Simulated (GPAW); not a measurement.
Property calculation, with input and output: CH$_{4}$Ga

The run: property calculation of CH$_{4}$Ga, multiplicity 2, SMILES [CH3][GaH]. Method and program: PBE/dzp, UKS, scalar-relativistic datasets (GPAW 26.7.0).

The geometry comes from this level: PBE0-D4/def2-TZVP.

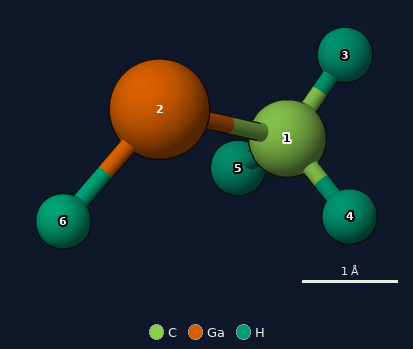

**Figure 1.** The structure (ball-and-stick view, seen at a tilt; atoms are numbered from 1 in the order of the input). Sticks mark near contacts. Bond lengths as drawn: C–Ga 1.99 Å, C–H 1.09 Å and Ga–H 1.60 Å.

The input (calc.py)
```python
import numpy as np
from ase.io import read
from ase.units import Debye
from gpaw import GPAW

# Atomic positions
molecule = read('ch4ga.xyz')
molecule.center(vacuum=4.5)
molecule.set_initial_magnetic_moments([0.5, 0.5, 0.0, 0.0, 0.0, 0.0])

# Calculator
gpaw_calc = GPAW(mode='lcao',
                 basis='dzp',
                 h=0.18,
                 xc='PBE',
                 occupations={'name': 'fermi-dirac', 'width': 0.0, 'fixmagmom': True},
                 maxiter=150,
                 symmetry='off',
                 txt='-')
molecule.calc = gpaw_calc

energy = molecule.get_potential_energy()
print(f'Energy = {energy:.5f} eV')
forces = molecule.get_forces()
print('Forces (eV/Ang)')
for symbol, f in zip(molecule.symbols, forces):
    print(f'{symbol:2} {f[0]:9.4f} {f[1]:9.4f} {f[2]:9.4f}')
dipole = molecule.get_dipole_moment() / Debye
print(f'Dipole: {np.linalg.norm(dipole):.3f} D')
print('Moments:', molecule.get_magnetic_moments().round(3))
```

File ch4ga.xyz
```
6

C     -0.029300    -0.418300    -0.518000
Ga     0.685700     0.372600     1.162100
H      0.574700    -1.243100    -0.892900
H     -1.046400    -0.775600    -0.328700
H     -0.085700     0.364700    -1.280300
H     -0.056900     1.635600     1.811600
```

Machine: 1 thread of Arm Neoverse V2, 24 GiB of memory available, shared host.

Command:
```bash
python3 calc.py
```

The program's output
```
__  _  _
 | _ |_)|_||  |
 |__||  | ||/\| - 26.7.0

units:  Angstrom and eV
cores:  1
OpenMP: False

Versions:
  Python: 3.12.14
  ASE:    3.29.0
  Numpy:  2.5.5
  Scipy:  1.18.1
  Libxc:  7.0.0

        _gpaw.cpython-312-aarch64-linux-gnu.so

Input parameters:
  mode=LCAO(),
  basis={'default': 'dzp'},
  h=0.18,
  maxiter=150,
  occupations=Occupations(name='fermi-dirac', width=0.0, fixmagmom=True),
  symmetry=Symmetry(point_group=False, time_reversal=False),
  xc=XC(name='PBE')
        .-------------------------.
       /|                         |
      / |                         |
     /  |                         |
    /   |                         |
   /    |                         |
  /     |                         |
 *      |                         |
 |      |          H              |
 |      |                         |
 |      |           Ga            |
 |      |                         |
 |      |      H  C               |
 |      |         H               |
 |      |                         |
 |      .-------------------------.
 |     /                         /
 |    /                         /
 |   /                         /
 |  /                         /
 | /                         /
 |/                         /
 *-------------------------*

Atoms  # Å, Bohr magnetons
|   | symbol |        x |        y |        z |    initial magnetic moments |
|---|--------|----------|----------|----------|-----------------------------|
| 0 |      C | 5.517100 | 5.324800 | 5.262300 | ( 0.0000,  0.0000,  0.5000) |
| 1 |     Ga | 6.232100 | 6.115700 | 6.942400 | ( 0.0000,  0.0000,  0.5000) |
| 2 |      H | 6.121100 | 4.500000 | 4.887400 | ( 0.0000,  0.0000,  0.0000) |
| 3 |      H | 4.500000 | 4.967500 | 5.451600 | ( 0.0000,  0.0000,  0.0000) |
| 4 |      H | 5.460700 | 6.107800 | 4.500000 | ( 0.0000,  0.0000,  0.0000) |
| 5 |      H | 5.489500 | 7.378700 | 7.591900 | ( 0.0000,  0.0000,  0.0000) |

Unit cell  # Å
| periodic |         x |         y |         z |   lengths |    angles |
|----------|-----------|-----------|-----------|-----------|-----------|
|       no | 10.732100 |  0.000000 |  0.000000 | 10.732100 | 90.000000 |
|       no |  0.000000 | 11.878700 |  0.000000 | 11.878700 | 90.000000 |
|       no |  0.000000 |  0.000000 | 12.091900 | 12.091900 | 90.000000 |

Number of symmetries: 1
Symmetry operations  # r_c * U_cc + t_c -> r_c
|   | kind |            matrix            |
|---|------|------------------------------|
| 0 |  E   |  1, 0, 0,  0, 1, 0,  0, 0, 1 |

BZ-sampling:
  Number of BZ points: 1
  Number of IBZ points: 1

  Monkhorst-Pack size: [1, 1, 1]
  Monkhorst-Pack shift: [0, 0, 0]

K-points  # in reciprocal-cell coordinates
|   |                                coordinates |     weight |
|---|--------------------------------------------|------------|
| 0 | (  0.00000000,   0.00000000,   0.00000000) | 1.00000000 |

basis functions: 46
Spin-components: 2 (collinear spins)
Bands:           12
Projectors:      22
Spin-degeneracy: 1
Datatype:        <class 'float'>

  Storage: CPU
  Wave functions: 8_832 bytes (8_832 per core)

Parallelization:
  kpt:    1
  domain: 1
  band:   1

Density:
  Valence electrons: 11.0
  Components: 2
  Grid points: [60 64 68]
  Charge: 0.0  # |e|

Potential:
  Grid points: [60 64 68]

species:
  C:
    name:    Carbon
    Z:       6.0
    valence: 4
    core:    2
    charge:  0.0  # [|e|]
    file:    C.PBE.gz
    compensation charges:
      type: gauss
      rc: 0.20  # [Å]
      lmax: 2
    cutoffs:
      filter: 1.14  # [Å]
      core: 1.14  # [Å]
    projectors
    | kind |    occ | energy [eV] | rcut [Å] |
    |------|--------|-------------|----------|
    |   2s |  2.000 |     -13.751 |    0.635 |
    |   2p |  2.000 |      -5.284 |    0.635 |
    |    s |        |      13.461 |    0.635 |
    |    p |        |      21.927 |    0.635 |
    |    d |        |       0.000 |    0.635 |

    LCAO basis set for C:
      Name: dzp
      File: C.dzp.basis.gz
      Number of radial functions: 5
      Number of spherical harmonics: 13
        l=0, rc=5.5469 Bohr: 2s-sz confined orbital
        l=1, rc=6.6719 Bohr: 2p-sz confined orbital
        l=0, rc=3.0312 Bohr: 2s-dz split-valence wave
        l=1, rc=3.7500 Bohr: 2p-dz split-valence wave
        l=2, rc=6.6719 Bohr: d-type Gaussian polarization
      Number of RI-basis functions 0

  Ga:
    name:    Gallium
    Z:       31.0
    valence: 3
    core:    28
    charge:  0.0  # [|e|]
    file:    Ga.PBE.gz
    compensation charges:
      type: gauss
      rc: 0.37  # [Å]
      lmax: 2
    cutoffs:
      filter: 2.06  # [Å]
      core: 4.17  # [Å]
    projectors
    | kind |    occ | energy [eV] | rcut [Å] |
    |------|--------|-------------|----------|
    |   4s |  2.000 |      -8.945 |    1.164 |
    |   4p |  1.000 |      -2.580 |    1.164 |
    |    s |        |      18.266 |    1.164 |
    |    p |        |      24.631 |    1.164 |
    |    d |        |       0.000 |    1.164 |

    LCAO basis set for Ga:
      Name: dzp
      File: Ga.dzp.basis.gz
      Number of radial functions: 5
      Number of spherical harmonics: 13
        l=0, rc=7.2656 Bohr: 4s-sz confined orbital
        l=1, rc=10.3438 Bohr: 4p-sz confined orbital
        l=0, rc=4.1406 Bohr: 4s-dz split-valence wave
        l=1, rc=6.0938 Bohr: 4p-dz split-valence wave
        l=2, rc=10.3438 Bohr: d-type Gaussian polarization
      Number of RI-basis functions 0

  H:
    name:    Hydrogen
    Z:       1.0
    valence: 1
    core:    0
    charge:  0.0  # [|e|]
    file:    H.PBE.gz
    compensation charges:
      type: gauss
      rc: 0.15  # [Å]
      lmax: 2
    cutoffs:
      filter: 0.85  # [Å]
      core: 0.53  # [Å]
    projectors
    | kind |    occ | energy [eV] | rcut [Å] |
    |------|--------|-------------|----------|
    |   1s |  1.000 |      -6.494 |    0.476 |
    |    s |        |      20.717 |    0.476 |
    |    p |        |       0.000 |    0.476 |

    LCAO basis set for H:
      Name: dzp
      File: H.dzp.basis.gz
      Number of radial functions: 3
      Number of spherical harmonics: 5
        l=0, rc=6.4219 Bohr: 1s-sz confined orbital
        l=0, rc=3.6094 Bohr: 1s-dz split-valence wave
        l=1, rc=6.4219 Bohr: p-type Gaussian polarization
      Number of RI-basis functions 0

Reference energy: -53962.260293  # eV

eigensolver:
  <gpaw.new.lcao.eigensolver.LCAOEigensolver object at 0xe70c532bf800>
density mixing:
  MSR1-Mixer
  Pratt-step length: 0.05
  Maximum mixing coefficient: 0.75
  Old densities: 10
  SVD Regularization: 0.005
  Good broyden scale: 1.0
  Trust region scale: 1.0
  Backstep threshold: 4.0
  History deletion threshold: 6.0
  Fourier metric: weight=20.0, sigma=0.015

occupation numbers:
  Fixed magnetic moment: 1.000
  # Zero width

FastPoissonSolver using
    Stencil: 6*3+1=19 point O(h^6) finite-difference Laplacian
    FFT axes: []
    FST axes: [np.int64(0), np.int64(1), np.int64(2)]

xc functional:
  name: PBE with 2 nearest neighbor stencil
interpolation: tri-quintic # 5. degree polynomial

        .-------------------------.
       /|                         |
      / |                         |
     /  |                         |
    /   |                         |
   /    |                         |
  /     |                         |
 *      |                         |
 |      |          H              |
 |      |                         |
 |      |           Ga            |
 |      |                         |
 |      |      H  C               |
 |      |         H               |
 |      |                         |
 |      .-------------------------.
 |     /                         /
 |    /                         /
 |   /                         /
 |  /                         /
 | /                         /
 |/                         /
 *-------------------------*

Atoms  # Å, Bohr magnetons
|   | symbol |        x |        y |        z |    initial magnetic moments |
|---|--------|----------|----------|----------|-----------------------------|
| 0 |      C | 5.517100 | 5.324800 | 5.262300 | ( 0.0000,  0.0000,  0.5000) |
| 1 |     Ga | 6.232100 | 6.115700 | 6.942400 | ( 0.0000,  0.0000,  0.5000) |
| 2 |      H | 6.121100 | 4.500000 | 4.887400 | ( 0.0000,  0.0000,  0.0000) |
| 3 |      H | 4.500000 | 4.967500 | 5.451600 | ( 0.0000,  0.0000,  0.0000) |
| 4 |      H | 5.460700 | 6.107800 | 4.500000 | ( 0.0000,  0.0000,  0.0000) |
| 5 |      H | 5.489500 | 7.378700 | 7.591900 | ( 0.0000,  0.0000,  0.0000) |

Unit cell  # Å
| periodic |         x |         y |         z |   lengths |    angles |
|----------|-----------|-----------|-----------|-----------|-----------|
|       no | 10.732100 |  0.000000 |  0.000000 | 10.732100 | 90.000000 |
|       no |  0.000000 | 11.878700 |  0.000000 | 11.878700 | 90.000000 |
|       no |  0.000000 |  0.000000 | 12.091900 | 12.091900 | 90.000000 |

Number of symmetries: 1
Symmetry operations  # r_c * U_cc + t_c -> r_c
|   | kind |            matrix            |
|---|------|------------------------------|
| 0 |  E   |  1, 0, 0,  0, 1, 0,  0, 0, 1 |

BZ-sampling:
  Number of BZ points: 1
  Number of IBZ points: 1

  Monkhorst-Pack size: [1, 1, 1]
  Monkhorst-Pack shift: [0, 0, 0]

K-points  # in reciprocal-cell coordinates
|   |                                coordinates |     weight |
|---|--------------------------------------------|------------|
| 0 | (  0.00000000,   0.00000000,   0.00000000) | 1.00000000 |

basis functions: 46
Spin-components: 2 (collinear spins)
Bands:           12
Projectors:      22
Spin-degeneracy: 1
Datatype:        <class 'float'>

  Storage: CPU
  Wave functions: 8_832 bytes (8_832 per core)

Parallelization:
  kpt:    1
  domain: 1
  band:   1

Density:
  Valence electrons: 11.0
  Components: 2
  Grid points: [60 64 68]
  Charge: 0.0  # |e|

Potential:
  Grid points: [60 64 68]

species:
  C:
    name:    Carbon
    Z:       6.0
    valence: 4
    core:    2
    charge:  0.0  # [|e|]
    file:    C.PBE.gz
    compensation charges:
      type: gauss
      rc: 0.20  # [Å]
      lmax: 2
    cutoffs:
      filter: 1.14  # [Å]
      core: 1.14  # [Å]
    projectors
    | kind |    occ | energy [eV] | rcut [Å] |
    |------|--------|-------------|----------|
    |   2s |  2.000 |     -13.751 |    0.635 |
    |   2p |  2.000 |      -5.284 |    0.635 |
    |    s |        |      13.461 |    0.635 |
    |    p |        |      21.927 |    0.635 |
    |    d |        |       0.000 |    0.635 |

    LCAO basis set for C:
      Name: dzp
      File: C.dzp.basis.gz
      Number of radial functions: 5
      Number of spherical harmonics: 13
        l=0, rc=5.5469 Bohr: 2s-sz confined orbital
        l=1, rc=6.6719 Bohr: 2p-sz confined orbital
        l=0, rc=3.0312 Bohr: 2s-dz split-valence wave
        l=1, rc=3.7500 Bohr: 2p-dz split-valence wave
        l=2, rc=6.6719 Bohr: d-type Gaussian polarization
      Number of RI-basis functions 0

  Ga:
    name:    Gallium
    Z:       31.0
    valence: 3
    core:    28
    charge:  0.0  # [|e|]
    file:    Ga.PBE.gz
    compensation charges:
      type: gauss
      rc: 0.37  # [Å]
      lmax: 2
    cutoffs:
      filter: 2.06  # [Å]
      core: 4.17  # [Å]
    projectors
    | kind |    occ | energy [eV] | rcut [Å] |
    |------|--------|-------------|----------|
    |   4s |  2.000 |      -8.945 |    1.164 |
    |   4p |  1.000 |      -2.580 |    1.164 |
    |    s |        |      18.266 |    1.164 |
    |    p |        |      24.631 |    1.164 |
    |    d |        |       0.000 |    1.164 |

    LCAO basis set for Ga:
      Name: dzp
      File: Ga.dzp.basis.gz
      Number of radial functions: 5
      Number of spherical harmonics: 13
        l=0, rc=7.2656 Bohr: 4s-sz confined orbital
        l=1, rc=10.3438 Bohr: 4p-sz confined orbital
        l=0, rc=4.1406 Bohr: 4s-dz split-valence wave
        l=1, rc=6.0938 Bohr: 4p-dz split-valence wave
        l=2, rc=10.3438 Bohr: d-type Gaussian polarization
      Number of RI-basis functions 0

  H:
    name:    Hydrogen
    Z:       1.0
    valence: 1
    core:    0
    charge:  0.0  # [|e|]
    file:    H.PBE.gz
    compensation charges:
      type: gauss
      rc: 0.15  # [Å]
      lmax: 2
    cutoffs:
      filter: 0.85  # [Å]
      core: 0.53  # [Å]
    projectors
    | kind |    occ | energy [eV] | rcut [Å] |
    |------|--------|-------------|----------|
    |   1s |  1.000 |      -6.494 |    0.476 |
    |    s |        |      20.717 |    0.476 |
    |    p |        |       0.000 |    0.476 |

    LCAO basis set for H:
      Name: dzp
      File: H.dzp.basis.gz
      Number of radial functions: 3
      Number of spherical harmonics: 5
        l=0, rc=6.4219 Bohr: 1s-sz confined orbital
        l=0, rc=3.6094 Bohr: 1s-dz split-valence wave
        l=1, rc=6.4219 Bohr: p-type Gaussian polarization
      Number of RI-basis functions 0

Reference energy: -53962.260293  # eV

eigensolver:
  <gpaw.new.lcao.eigensolver.LCAOEigensolver object at 0xe70c511619a0>
density mixing:
  MSR1-Mixer
  Pratt-step length: 0.05
  Maximum mixing coefficient: 0.75
  Old densities: 10
  SVD Regularization: 0.005
  Good broyden scale: 1.0
  Trust region scale: 1.0
  Backstep threshold: 4.0
  History deletion threshold: 6.0
  Fourier metric: weight=20.0, sigma=0.015

occupation numbers:
  Fixed magnetic moment: 1.000
  # Zero width

FastPoissonSolver using
    Stencil: 6*3+1=19 point O(h^6) finite-difference Laplacian
    FFT axes: []
    FST axes: [np.int64(0), np.int64(1), np.int64(2)]

xc functional:
  name: PBE with 2 nearest neighbor stencil
interpolation: tri-quintic # 5. degree polynomial

Initialization done in: 4.255 s

convergence criteria:
- Maximum [total energy] change in last 3 cyles: 0.0005 eV / valence electron
- Maximum integral of absolute [dens]ity change: 0.0001 electrons / valence electron
- Maximum integral of absolute [eigenst]ate change: 4e-08 eV^2 / valence electron
maximum number of iterations: 150

SCF iterations
|iter     |     time |      energy | eigst |  dens |  magmom |
|---------|----------|-------------|-------|-------|---------|
|iter:   1| 00:00:04 |  -25.116260 |      c|       |  +0.9989|
|iter:   2| 00:00:05 |  -24.664367 |      c| -0.43 |  +0.9989|
|iter:   3| 00:00:06 |  -23.118890 |      c| -0.47 |  +0.9996|
|iter:   4| 00:00:07 |  -23.120038 |      c| -1.04 |  +0.9998|
|iter:   5| 00:00:08 |  -23.121584c|      c| -1.42 |  +1.0000|
|iter:   6| 00:00:09 |  -23.122195c|      c| -2.01 |  +1.0000|
|iter:   7| 00:00:10 |  -23.122387c|      c| -2.38 |  +1.0000|
|iter:   8| 00:00:11 |  -23.122404c|      c| -3.04 |  +1.0000|
|iter:   9| 00:00:12 |  -23.122407c|      c| -3.43 |  +1.0000|
|iter:  10| 00:00:13 |  -23.122407c|      c| -4.24c|  +1.0000|

Converged in 10 steps
SCF loop duration: 9.115 s (0.911 s/step)
Energy contributions relative to reference atoms: (reference = -53962.260293)

Energy contributions:
  Kinetic:          30.694983
  Coulomb:         -31.074532
  Zero:              0.085187
  External:          0.000000
  Xc:              -22.828046
  Entropy:           0.000000
  Spinorbit:         0.000000
  ----------------------------
  Free energy:     -23.122407
  Extrapolated:    -23.122407

dipole moment: (-0.035741, -0.083903, -0.134280)  # |e|*Ang

Total magnetic moment: (0.000000, 0.000000, 1.000000)

Local magnetic moments
|        x |        y |         z |
|----------|----------|-----------|
| 0.000000 | 0.000000 |  0.048521 |  # C    0
| 0.000000 | 0.000000 |  0.246968 |  # Ga   1
| 0.000000 | 0.000000 | -0.000152 |  # H    2
| 0.000000 | 0.000000 |  0.002126 |  # H    3
| 0.000000 | 0.000000 |  0.002786 |  # H    4
| 0.000000 | 0.000000 |  0.038785 |  # H    5

Fermi levels: -2.560, -3.494
Eigenvalues  # (at kpt = [0.000, 0.000, 0.000])
| band index |      eig [eV] | occ [0-1] |      eig [eV] | occ [0-1] |
|------------|---------------|-----------|---------------|-----------|
|          0 |       -16.921 |     1.000 |       -16.798 |     1.000 |
|          1 |       -10.398 |     1.000 |       -10.036 |     1.000 |
|          2 |        -9.720 |     1.000 |        -9.661 |     1.000 |
|          3 |        -9.684 |     1.000 |        -9.560 |     1.000 |
|          4 |        -6.967 |     1.000 |        -6.618 |     1.000 |
|          5 |        -4.096 |     1.000 |        -2.891 |     0.000 |
|          6 |        -2.228 |     0.000 |        -1.791 |     0.000 |
|          7 |         1.034 |     0.000 |         1.351 |     0.000 |
|          8 |         2.168 |     0.000 |         2.591 |     0.000 |
|          9 |         3.199 |     0.000 |         3.448 |     0.000 |
|         10 |         3.458 |     0.000 |         3.578 |     0.000 |
|         11 |         3.524 |     0.000 |         3.808 |     0.000 |

Gap: 0.663 eV
Transition (v -> c):
  (s=1, k=0, n=5, [0.00, 0.00, 0.00]) -> (s=0, k=0, n=6, [0.00, 0.00, 0.00])
No difference between direct/indirect transitions
vacuum-level: 0.000  # V
Energy = -23.12241 eV

Forces  # eV/Ang
|        x |        y |        z |
|----------|----------|----------|
| -0.01165 | -0.03128 | -0.03916 |  # C    0
|  0.52463 | -0.24834 |  0.28261 |  # Ga   1
|  0.42113 | -0.53438 | -0.21550 |  # H    2
| -0.62194 | -0.20746 |  0.16672 |  # H    3
| -0.02129 |  0.52066 | -0.45207 |  # H    4
| -0.29016 |  0.48638 |  0.25288 |  # H    5

Force computation time: 0.327  # s
Forces (eV/Ang)
C    -0.0116   -0.0313   -0.0392
Ga    0.5246   -0.2483    0.2826
H     0.4211   -0.5344   -0.2155
H    -0.6219   -0.2075    0.1667
H    -0.0213    0.5207   -0.4521
H    -0.2902    0.4864    0.2529
Dipole: 0.780 D
Moments: [ 0.049  0.247 -0.     0.002  0.003  0.039]
```

Results in brief

```json
{"quantity": "outcome", "value": "converged"}
{"quantity": "energy relative to the program's reference atoms", "value": "−23.1224 eV"}
{"quantity": "basis functions", "value": "46"}
{"quantity": "largest force", "value": "0.714 eV/Å"}
{"quantity": "dipole moment", "value": "0.78 D"}
{"quantity": "wall time", "value": "14 s"}
{"quantity": "peak memory", "value": "0.94 GiB"}
```
